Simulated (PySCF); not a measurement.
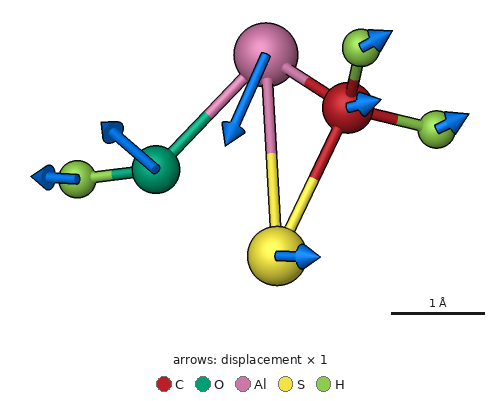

A relaxation of CH3AlOS. The starting structure is drawn; blue arrows show the displacements, at their true length. The two geometries are superimposed by the best rigid fit.

The picture is a ball-and-stick view, seen at a tilt.



The calculation used PySCF, RKS PBE-D4/def2-SVP, density fitting. 

What happened in the run?

Answer. The atom that moves furthest after the best rigid fit is the Al atom (1.16 Å). By element the largest moves are Al 1.16 Å, O 1.06 Å, H 0.62 Å, S 0.57 Å, C 0.42 Å. Near-neighbour distances that change, for instance: O–S 2.154 → 3.718 Å, Al–S 2.661 → 2.137 Å, Al–C 1.406 → 1.914 Å, C–S 1.876 → 1.973 Å. Among the angles between lasting bonds that change: O–Al–S 53.9° → 150.8°, C–Al–O 96.1° → 151.2°, Al–C–S 107.5° → 66.7°. The energy falls by 11.032 eV in 54 geometry steps. Cost: 4.9 min on 2 threads of AMD EPYC 7B13, with other jobs on the host.
